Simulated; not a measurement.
## Run report: MoH2F6, molecular dynamics (part 1 of 5)

MoH2F6, computed with RKS PBE0/def2-SVP.

It belongs to a series of runs on one base structure; here: dynamics from the highest image of the converged band. Figures and captions count atoms from 1; the log counts them from 0 in places.

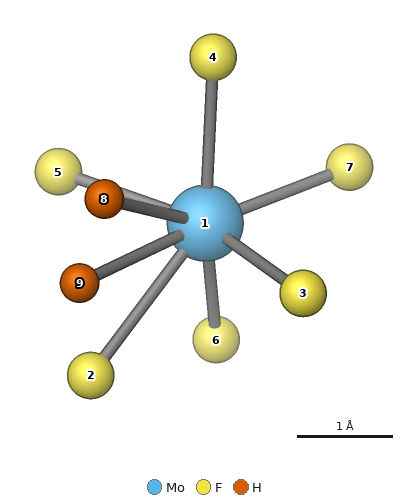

The structure as given in the input (ball-and-stick view, seen at a tilt; atoms are numbered from 1 in the order of the input). Sticks mark near contacts.

### Input
```yaml
crystal:
  periodic: [false, false, false]
  atoms:
    - { symbol: Mo, position_ang: [0.140638, 0.12745, -0.074894] }
    - { symbol: F, position_ang: [0.548505, -0.46223, 1.89194] }
    - { symbol: F, position_ang: [1.949194, 0.008869, -0.119878] }
    - { symbol: F, position_ang: [-0.015883, 1.798457, -0.837732] }
    - { symbol: F, position_ang: [-1.482954, 0.51623, 0.6437] }
    - { symbol: F, position_ang: [-0.364782, -1.618216, 0.027781] }
    - { symbol: F, position_ang: [0.108711, -0.281612, -1.850934] }
    - { symbol: H, position_ang: [0.648423, 1.4777, 1.13495] }
    - { symbol: H, position_ang: [0.689049, 0.746953, 1.729168] }
basis:
  gaussian: { orbitals: def2-SVP }
hamiltonian:
  xc: pbe0
md:
  timestep: 0.5
  n_steps: 200
  ensemble: nve
  temperature: 300.0
  initial_velocities: maxwell_boltzmann
  seed: 8828
```

Run on 4 threads of Arm Neoverse V2, 24 GiB of memory available, shared host.

Launched with:
```bash
dft run input.yaml --threads 4 --pin off --max-ram 5120MiB --backend cpu --events-out ev --progress --plain --runs-dir out
```

### Output
```
Engine: dft, aarch64-unknown-linux-gnu
Functional definition: PBE0
  parameter a = 0.25
  parameter kappa = 0.804
  parameter beta = 0.06672455060314922
  exchange = (1 - a)*pbe_x(kappa = kappa, mu = beta*pi^2/3) + a*exact_x
  correlation = pbe_c(beta = beta)
1318 factors; integrals over basis functions are off by at most 3.3e-4 eV
mean field evaluation 1: about -18150.0173 eV, gradient 8.6e1 eV
mean field evaluation 2: about -18002.1538 eV, gradient 2.9e2 eV
mean field evaluation 4: about -18163.2065 eV, gradient 1.9e1 eV
mean field evaluation 8: about -18163.7867 eV, gradient 1.8e-1 eV
mean field evaluation 16: about -18163.9059 eV, gradient 3.4e-4 eV
mean field -18163.90586497 eV, -667.5112286000 hartree, gradient 4.1e-5 eV, S^2 0.000000; 0 other end points of the search recorded, 0 dependent functions left out
the calculation of the forces begins
reference -18163.90592525 eV, -667.5112308154 hartree; 35, 35 occupied and 90, 90 virtual orbitals, 1318 factors
md step     0: t =     0.00 fs  T =   300.0 K  F+E_penalty+E_count = -18163.90586497 eV  E_kin = 0.271446 eV  conserved = -18163.63441897 eV  (33 SCF iters)
these checks for a lower state are left out or cut short: starts, cluster_reference, orbital_swaps, neighbouring_geometries, increment
1318 factors; integrals over basis functions are off by at most 3.3e-4 eV
mean field -18163.90401797 eV, -667.5111607239 hartree, gradient 1.5e-5 eV, S^2 0.000000; 0 other end points of the search recorded, 0 dependent functions left out
the calculation of the forces begins
reference -18163.90407825 eV, -667.5111629391 hartree; 35, 35 occupied and 90, 90 virtual orbitals, 1318 factors
md step     1: t =     0.50 fs  T =   298.0 K  F+E_penalty+E_count = -18163.90401797 eV  E_kin = 0.269615 eV  conserved = -18163.63440282 eV  (38 SCF iters)
[... from here on the SCF iterations and repeated set-up lines of each step are left out, up to the last step ...]
md step     2: t =     1.00 fs  T =   292.2 K  F+E_penalty+E_count = -18163.89879799 eV  E_kin = 0.264432 eV  conserved = -18163.63436580 eV  (37 SCF iters)
md step     3: t =     1.50 fs  T =   283.4 K  F+E_penalty+E_count = -18163.89077758 eV  E_kin = 0.256465 eV  conserved = -18163.63431240 eV  (37 SCF iters)
md step     4: t =     2.00 fs  T =   272.5 K  F+E_penalty+E_count = -18163.88079761 eV  E_kin = 0.246550 eV  conserved = -18163.63424762 eV  (37 SCF iters)
md step     5: t =     2.50 fs  T =   260.5 K  F+E_penalty+E_count = -18163.86987527 eV  E_kin = 0.235696 eV  conserved = -18163.63417929 eV  (37 SCF iters)
md step     6: t =     3.00 fs  T =   248.6 K  F+E_penalty+E_count = -18163.85908524 eV  E_kin = 0.224970 eV  conserved = -18163.63411537 eV  (37 SCF iters)
md step     7: t =     3.50 fs  T =   238.0 K  F+E_penalty+E_count = -18163.84943367 eV  E_kin = 0.215371 eV  conserved = -18163.63406315 eV  (37 SCF iters)
md step     8: t =     4.00 fs  T =   229.6 K  F+E_penalty+E_count = -18163.84173837 eV  E_kin = 0.207708 eV  conserved = -18163.63403009 eV  (38 SCF iters)
md step     9: t =     4.50 fs  T =   223.8 K  F+E_penalty+E_count = -18163.83652293 eV  E_kin = 0.202502 eV  conserved = -18163.63402055 eV  (37 SCF iters)
md step    10: t =     5.00 fs  T =   220.9 K  F+E_penalty+E_count = -18163.83394582 eV  E_kin = 0.199910 eV  conserved = -18163.63403619 eV  (37 SCF iters)
md step    11: t =     5.50 fs  T =   220.7 K  F+E_penalty+E_count = -18163.83377446 eV  E_kin = 0.199698 eV  conserved = -18163.63407608 eV  (37 SCF iters)
md step    12: t =     6.00 fs  T =   222.5 K  F+E_penalty+E_count = -18163.83541669 eV  E_kin = 0.201283 eV  conserved = -18163.63413322 eV  (37 SCF iters)
md step    13: t =     6.50 fs  T =   225.3 K  F+E_penalty+E_count = -18163.83803238 eV  E_kin = 0.203837 eV  conserved = -18163.63419540 eV  (37 SCF iters)
md step    14: t =     7.00 fs  T =   228.2 K  F+E_penalty+E_count = -18163.84072589 eV  E_kin = 0.206480 eV  conserved = -18163.63424581 eV  (38 SCF iters)
md step    15: t =     7.50 fs  T =   230.5 K  F+E_penalty+E_count = -18163.84280163 eV  E_kin = 0.208534 eV  conserved = -18163.63426716 eV  (37 SCF iters)
md step    16: t =     8.00 fs  T =   231.8 K  F+E_penalty+E_count = -18163.84401459 eV  E_kin = 0.209765 eV  conserved = -18163.63424988 eV  (37 SCF iters)
md step    17: t =     8.50 fs  T =   232.6 K  F+E_penalty+E_count = -18163.84469555 eV  E_kin = 0.210495 eV  conserved = -18163.63420043 eV  (35 SCF iters)
md step    18: t =     9.00 fs  T =   233.7 K  F+E_penalty+E_count = -18163.84562827 eV  E_kin = 0.211483 eV  conserved = -18163.63414506 eV  (37 SCF iters)
md step    19: t =     9.50 fs  T =   236.0 K  F+E_penalty+E_count = -18163.84764924 eV  E_kin = 0.213531 eV  conserved = -18163.63411855 eV  (37 SCF iters)
md step    20: t =    10.00 fs  T =   239.8 K  F+E_penalty+E_count = -18163.85113976 eV  E_kin = 0.216998 eV  conserved = -18163.63414211 eV  (37 SCF iters)
md step    21: t =    10.50 fs  T =   244.8 K  F+E_penalty+E_count = -18163.85572621 eV  E_kin = 0.221519 eV  conserved = -18163.63420704 eV  (37 SCF iters)
md step    22: t =    11.00 fs  T =   249.9 K  F+E_penalty+E_count = -18163.86042673 eV  E_kin = 0.226150 eV  conserved = -18163.63427654 eV  (37 SCF iters)
md step    23: t =    11.50 fs  T =   254.1 K  F+E_penalty+E_count = -18163.86419980 eV  E_kin = 0.229891 eV  conserved = -18163.63430927 eV  (37 SCF iters)
md step    24: t =    12.00 fs  T =   256.7 K  F+E_penalty+E_count = -18163.86657203 eV  E_kin = 0.232291 eV  conserved = -18163.63428102 eV  (37 SCF iters)
md step    25: t =    12.50 fs  T =   258.4 K  F+E_penalty+E_count = -18163.86800805 eV  E_kin = 0.233814 eV  conserved = -18163.63419437 eV  (37 SCF iters)
md step    26: t =    13.00 fs  T =   260.6 K  F+E_penalty+E_count = -18163.86987178 eV  E_kin = 0.235797 eV  conserved = -18163.63407465 eV  (37 SCF iters)
md step    27: t =    13.50 fs  T =   265.3 K  F+E_penalty+E_count = -18163.87404026 eV  E_kin = 0.240082 eV  conserved = -18163.63395858 eV  (37 SCF iters)
md step    28: t =    14.00 fs  T =   274.6 K  F+E_penalty+E_count = -18163.88233543 eV  E_kin = 0.248452 eV  conserved = -18163.63388372 eV  (37 SCF iters)
md step    29: t =    14.50 fs  T =   289.6 K  F+E_penalty+E_count = -18163.89593655 eV  E_kin = 0.262055 eV  conserved = -18163.63388105 eV  (37 SCF iters)
md step    30: t =    15.00 fs  T =   310.5 K  F+E_penalty+E_count = -18163.91490738 eV  E_kin = 0.280941 eV  conserved = -18163.63396642 eV  (37 SCF iters)
md step    31: t =    15.50 fs  T =   335.8 K  F+E_penalty+E_count = -18163.93798574 eV  E_kin = 0.303858 eV  conserved = -18163.63412787 eV  (37 SCF iters)
md step    32: t =    16.00 fs  T =   363.1 K  F+E_penalty+E_count = -18163.96282836 eV  E_kin = 0.328517 eV  conserved = -18163.63431098 eV  (37 SCF iters)
md step    33: t =    16.50 fs  T =   389.5 K  F+E_penalty+E_count = -18163.98689216 eV  E_kin = 0.352470 eV  conserved = -18163.63442195 eV  (36 SCF iters)
md step    34: t =    17.00 fs  T =   413.9 K  F+E_penalty+E_count = -18164.00886289 eV  E_kin = 0.374494 eV  conserved = -18163.63436871 eV  (36 SCF iters)
md step    35: t =    17.50 fs  T =   437.4 K  F+E_penalty+E_count = -18164.02994038 eV  E_kin = 0.395793 eV  conserved = -18163.63414753 eV  (36 SCF iters)
md step    36: t =    18.00 fs  T =   464.0 K  F+E_penalty+E_count = -18164.05371684 eV  E_kin = 0.419811 eV  conserved = -18163.63390608 eV  (36 SCF iters)
md step    37: t =    18.50 fs  T =   497.4 K  F+E_penalty+E_count = -18164.08389056 eV  E_kin = 0.450032 eV  conserved = -18163.63385865 eV  (35 SCF iters)
md step    38: t =    19.00 fs  T =   538.3 K  F+E_penalty+E_count = -18164.12113746 eV  E_kin = 0.487054 eV  conserved = -18163.63408363 eV  (35 SCF iters)
md step    39: t =    19.50 fs  T =   583.1 K  F+E_penalty+E_count = -18164.16202630 eV  E_kin = 0.527596 eV  conserved = -18163.63443036 eV  (36 SCF iters)
md step    40: t =    20.00 fs  T =   626.2 K  F+E_penalty+E_count = -18164.20126316 eV  E_kin = 0.566601 eV  conserved = -18163.63466217 eV  (37 SCF iters)
md step    41: t =    20.50 fs  T =   663.8 K  F+E_penalty+E_count = -18164.23523396 eV  E_kin = 0.600579 eV  conserved = -18163.63465516 eV  (37 SCF iters)
md step    42: t =    21.00 fs  T =   695.7 K  F+E_penalty+E_count = -18164.26393502 eV  E_kin = 0.629479 eV  conserved = -18163.63445560 eV  (36 SCF iters)
md step    43: t =    21.50 fs  T =   725.2 K  F+E_penalty+E_count = -18164.29038106 eV  E_kin = 0.656183 eV  conserved = -18163.63419842 eV  (36 SCF iters)
md step    44: t =    22.00 fs  T =   756.6 K  F+E_penalty+E_count = -18164.31856252 eV  E_kin = 0.684545 eV  conserved = -18163.63401722 eV  (36 SCF iters)
md step    45: t =    22.50 fs  T =   792.8 K  F+E_penalty+E_count = -18164.35133130 eV  E_kin = 0.717335 eV  conserved = -18163.63399672 eV  (36 SCF iters)
md step    46: t =    23.00 fs  T =   834.3 K  F+E_penalty+E_count = -18164.38902873 eV  E_kin = 0.754873 eV  conserved = -18163.63415542 eV  (36 SCF iters)
md step    47: t =    23.50 fs  T =   878.4 K  F+E_penalty+E_count = -18164.42918784 eV  E_kin = 0.794750 eV  conserved = -18163.63443754 eV  (35 SCF iters)
md step    48: t =    24.00 fs  T =   920.3 K  F+E_penalty+E_count = -18164.46745541 eV  E_kin = 0.832744 eV  conserved = -18163.63471174 eV  (35 SCF iters)
md step    49: t =    24.50 fs  T =   955.9 K  F+E_penalty+E_count = -18164.49968794 eV  E_kin = 0.864882 eV  conserved = -18163.63480641 eV  (35 SCF iters)
md step    50: t =    25.00 fs  T =   983.6 K  F+E_penalty+E_count = -18164.52455559 eV  E_kin = 0.889937 eV  conserved = -18163.63461891 eV  (35 SCF iters)
md step    51: t =    25.50 fs  T =  1006.5 K  F+E_penalty+E_count = -18164.54496125 eV  E_kin = 0.910709 eV  conserved = -18163.63425255 eV  (35 SCF iters)
md step    52: t =    26.00 fs  T =  1030.4 K  F+E_penalty+E_count = -18164.56636854 eV  E_kin = 0.932362 eV  conserved = -18163.63400653 eV  (35 SCF iters)
md step    53: t =    26.50 fs  T =  1059.1 K  F+E_penalty+E_count = -18164.59239537 eV  E_kin = 0.958281 eV  conserved = -18163.63411464 eV  (34 SCF iters)
md step    54: t =    27.00 fs  T =  1090.8 K  F+E_penalty+E_count = -18164.62146737 eV  E_kin = 0.986977 eV  conserved = -18163.63448998 eV  (35 SCF iters)
md step    55: t =    27.50 fs  T =  1119.8 K  F+E_penalty+E_count = -18164.64805982 eV  E_kin = 1.013237 eV  conserved = -18163.63482273 eV  (34 SCF iters)
md step    56: t =    28.00 fs  T =  1140.9 K  F+E_penalty+E_count = -18164.66720099 eV  E_kin = 1.032311 eV  conserved = -18163.63488957 eV  (35 SCF iters)
md step    57: t =    28.50 fs  T =  1152.9 K  F+E_penalty+E_count = -18164.67785692 eV  E_kin = 1.043157 eV  conserved = -18163.63470041 eV  (34 SCF iters)
md step    58: t =    29.00 fs  T =  1158.8 K  F+E_penalty+E_count = -18164.68293636 eV  E_kin = 1.048526 eV  conserved = -18163.63441036 eV  (35 SCF iters)
md step    59: t =    29.50 fs  T =  1163.6 K  F+E_penalty+E_count = -18164.68699460 eV  E_kin = 1.052811 eV  conserved = -18163.63418329 eV  (35 SCF iters)
md step    60: t =    30.00 fs  T =  1171.0 K  F+E_penalty+E_count = -18164.69365042 eV  E_kin = 1.059528 eV  conserved = -18163.63412216 eV  (35 SCF iters)
md step    61: t =    30.50 fs  T =  1182.2 K  F+E_penalty+E_count = -18164.70391095 eV  E_kin = 1.069660 eV  conserved = -18163.63425131 eV  (34 SCF iters)
md step    62: t =    31.00 fs  T =  1195.0 K  F+E_penalty+E_count = -18164.71576681 eV  E_kin = 1.081251 eV  conserved = -18163.63451568 eV  (35 SCF iters)
md step    63: t =    31.50 fs  T =  1205.0 K  F+E_penalty+E_count = -18164.72509593 eV  E_kin = 1.090310 eV  conserved = -18163.63478605 eV  (36 SCF iters)
md step    64: t =    32.00 fs  T =  1207.8 K  F+E_penalty+E_count = -18164.72776082 eV  E_kin = 1.092873 eV  conserved = -18163.63488777 eV  (36 SCF iters)
md step    65: t =    32.50 fs  T =  1202.0 K  F+E_penalty+E_count = -18164.72230309 eV  E_kin = 1.087603 eV  conserved = -18163.63470023 eV  (36 SCF iters)
md step    66: t =    33.00 fs  T =  1190.7 K  F+E_penalty+E_count = -18164.71165990 eV  E_kin = 1.077362 eV  conserved = -18163.63429809 eV  (36 SCF iters)
md step    67: t =    33.50 fs  T =  1180.3 K  F+E_penalty+E_count = -18164.70190465 eV  E_kin = 1.067935 eV  conserved = -18163.63396949 eV  (37 SCF iters)
md step    68: t =    34.00 fs  T =  1175.9 K  F+E_penalty+E_count = -18164.69793869 eV  E_kin = 1.063956 eV  conserved = -18163.63398311 eV  (37 SCF iters)
md step    69: t =    34.50 fs  T =  1177.4 K  F+E_penalty+E_count = -18164.69960980 eV  E_kin = 1.065308 eV  conserved = -18163.63430161 eV  (37 SCF iters)
md step    70: t =    35.00 fs  T =  1179.9 K  F+E_penalty+E_count = -18164.70223744 eV  E_kin = 1.067612 eV  conserved = -18163.63462520 eV  (37 SCF iters)
md step    71: t =    35.50 fs  T =  1178.4 K  F+E_penalty+E_count = -18164.70095436 eV  E_kin = 1.066251 eV  conserved = -18163.63470294 eV  (36 SCF iters)
md step    72: t =    36.00 fs  T =  1171.5 K  F+E_penalty+E_count = -18164.69450905 eV  E_kin = 1.059997 eV  conserved = -18163.63451212 eV  (37 SCF iters)
md step    73: t =    36.50 fs  T =  1162.2 K  F+E_penalty+E_count = -18164.68575359 eV  E_kin = 1.051555 eV  conserved = -18163.63419908 eV  (36 SCF iters)
md step    74: t =    37.00 fs  T =  1155.6 K  F+E_penalty+E_count = -18164.67952340 eV  E_kin = 1.045590 eV  conserved = -18163.63393357 eV  (37 SCF iters)
md step    75: t =    37.50 fs  T =  1156.2 K  F+E_penalty+E_count = -18164.67997692 eV  E_kin = 1.046146 eV  conserved = -18163.63383080 eV  (36 SCF iters)
md step    76: t =    38.00 fs  T =  1165.8 K  F+E_penalty+E_count = -18164.68873116 eV  E_kin = 1.054804 eV  conserved = -18163.63392729 eV  (33 SCF iters)
md step    77: t =    38.50 fs  T =  1182.6 K  F+E_penalty+E_count = -18164.70424891 eV  E_kin = 1.070066 eV  conserved = -18163.63418262 eV  (36 SCF iters)
md step    78: t =    39.00 fs  T =  1202.5 K  F+E_penalty+E_count = -18164.72252402 eV  E_kin = 1.088046 eV  conserved = -18163.63447806 eV  (37 SCF iters)
md step    79: t =    39.50 fs  T =  1220.5 K  F+E_penalty+E_count = -18164.73900517 eV  E_kin = 1.104363 eV  conserved = -18163.63464203 eV  (37 SCF iters)
md step    80: t =    40.00 fs  T =  1234.2 K  F+E_penalty+E_count = -18164.75126768 eV  E_kin = 1.116732 eV  conserved = -18163.63453560 eV  (37 SCF iters)
md step    81: t =    40.50 fs  T =  1245.4 K  F+E_penalty+E_count = -18164.76102314 eV  E_kin = 1.126827 eV  conserved = -18163.63419581 eV  (37 SCF iters)
md step    82: t =    41.00 fs  T =  1259.4 K  F+E_penalty+E_count = -18164.77341146 eV  E_kin = 1.139527 eV  conserved = -18163.63388450 eV  (36 SCF iters)
md step    83: t =    41.50 fs  T =  1281.1 K  F+E_penalty+E_count = -18164.79303229 eV  E_kin = 1.159138 eV  conserved = -18163.63389454 eV  (36 SCF iters)
md step    84: t =    42.00 fs  T =  1310.2 K  F+E_penalty+E_count = -18164.81969609 eV  E_kin = 1.185454 eV  conserved = -18163.63424257 eV  (36 SCF iters)
md step    85: t =    42.50 fs  T =  1341.2 K  F+E_penalty+E_count = -18164.84818270 eV  E_kin = 1.213534 eV  conserved = -18163.63464901 eV  (37 SCF iters)
md step    86: t =    43.00 fs  T =  1367.6 K  F+E_penalty+E_count = -18164.87228511 eV  E_kin = 1.237451 eV  conserved = -18163.63483370 eV  (37 SCF iters)
md step    87: t =    43.50 fs  T =  1386.2 K  F+E_penalty+E_count = -18164.88903190 eV  E_kin = 1.254298 eV  conserved = -18163.63473422 eV  (36 SCF iters)
md step    88: t =    44.00 fs  T =  1398.4 K  F+E_penalty+E_count = -18164.89978034 eV  E_kin = 1.265304 eV  conserved = -18163.63447681 eV  (37 SCF iters)
md step    89: t =    44.50 fs  T =  1408.2 K  F+E_penalty+E_count = -18164.90841775 eV  E_kin = 1.274184 eV  conserved = -18163.63423364 eV  (36 SCF iters)
md step    90: t =    45.00 fs  T =  1419.7 K  F+E_penalty+E_count = -18164.91869609 eV  E_kin = 1.284566 eV  conserved = -18163.63413003 eV  (37 SCF iters)
md step    91: t =    45.50 fs  T =  1434.5 K  F+E_penalty+E_count = -18164.93221230 eV  E_kin = 1.297997 eV  conserved = -18163.63421483 eV  (37 SCF iters)
md step    92: t =    46.00 fs  T =  1451.3 K  F+E_penalty+E_count = -18164.94759781 eV  E_kin = 1.313139 eV  conserved = -18163.63445874 eV  (35 SCF iters)
md step    93: t =    46.50 fs  T =  1465.8 K  F+E_penalty+E_count = -18164.96100465 eV  E_kin = 1.326250 eV  conserved = -18163.63475472 eV  (34 SCF iters)
md step    94: t =    47.00 fs  T =  1473.1 K  F+E_penalty+E_count = -18164.96784883 eV  E_kin = 1.332911 eV  conserved = -18163.63493745 eV  (35 SCF iters)
md step    95: t =    47.50 fs  T =  1470.5 K  F+E_penalty+E_count = -18164.96542365 eV  E_kin = 1.330570 eV  conserved = -18163.63485321 eV  (34 SCF iters)
md step    96: t =    48.00 fs  T =  1459.6 K  F+E_penalty+E_count = -18164.95514796 eV  E_kin = 1.320645 eV  conserved = -18163.63450325 eV  (36 SCF iters)
md step    97: t =    48.50 fs  T =  1445.9 K  F+E_penalty+E_count = -18164.94237823 eV  E_kin = 1.308255 eV  conserved = -18163.63412284 eV  (35 SCF iters)
md step    98: t =    49.00 fs  T =  1435.4 K  F+E_penalty+E_count = -18164.93280185 eV  E_kin = 1.298777 eV  conserved = -18163.63402447 eV  (35 SCF iters)
md step    99: t =    49.50 fs  T =  1429.7 K  F+E_penalty+E_count = -18164.92786881 eV  E_kin = 1.293586 eV  conserved = -18163.63428247 eV  (37 SCF iters)
md step   100: t =    50.00 fs  T =  1424.7 K  F+E_penalty+E_count = -18164.92372921 eV  E_kin = 1.289080 eV  conserved = -18163.63464920 eV  (38 SCF iters)
md step   101: t =    50.50 fs  T =  1414.6 K  F+E_penalty+E_count = -18164.91481364 eV  E_kin = 1.279990 eV  conserved = -18163.63482406 eV  (36 SCF iters)
md step   102: t =    51.00 fs  T =  1396.5 K  F+E_penalty+E_count = -18164.89832101 eV  E_kin = 1.263611 eV  conserved = -18163.63470958 eV  (36 SCF iters)
md step   103: t =    51.50 fs  T =  1372.0 K  F+E_penalty+E_count = -18164.87583675 eV  E_kin = 1.241422 eV  conserved = -18163.63441510 eV  (35 SCF iters)
md step   104: t =    52.00 fs  T =  1345.8 K  F+E_penalty+E_count = -18164.85181956 eV  E_kin = 1.217704 eV  conserved = -18163.63411539 eV  (37 SCF iters)
md step   105: t =    52.50 fs  T =  1322.9 K  F+E_penalty+E_count = -18164.83091045 eV  E_kin = 1.196963 eV  conserved = -18163.63394786 eV  (36 SCF iters)
md step   106: t =    53.00 fs  T =  1306.1 K  F+E_penalty+E_count = -18164.81572942 eV  E_kin = 1.181755 eV  conserved = -18163.63397398 eV  (36 SCF iters)
md step   107: t =    53.50 fs  T =  1294.9 K  F+E_penalty+E_count = -18164.80585527 eV  E_kin = 1.171679 eV  conserved = -18163.63417668 eV  (36 SCF iters)
md step   108: t =    54.00 fs  T =  1286.1 K  F+E_penalty+E_count = -18164.79811377 eV  E_kin = 1.163654 eV  conserved = -18163.63446000 eV  (37 SCF iters)
md step   109: t =    54.50 fs  T =  1274.8 K  F+E_penalty+E_count = -18164.78815172 eV  E_kin = 1.153490 eV  conserved = -18163.63466198 eV  (37 SCF iters)
md step   110: t =    55.00 fs  T =  1258.1 K  F+E_penalty+E_count = -18164.77299073 eV  E_kin = 1.138371 eV  conserved = -18163.63461941 eV  (37 SCF iters)
md step   111: t =    55.50 fs  T =  1236.9 K  F+E_penalty+E_count = -18164.75345320 eV  E_kin = 1.119151 eV  conserved = -18163.63430213 eV  (36 SCF iters)
```

Time and hardware: the PBE0/def2-SVP dynamics run behind this (9 atoms in its input) took 8.3 min on 4 threads of Arm Neoverse V2. The machine was shared, so the time is rough. The program was a development build.
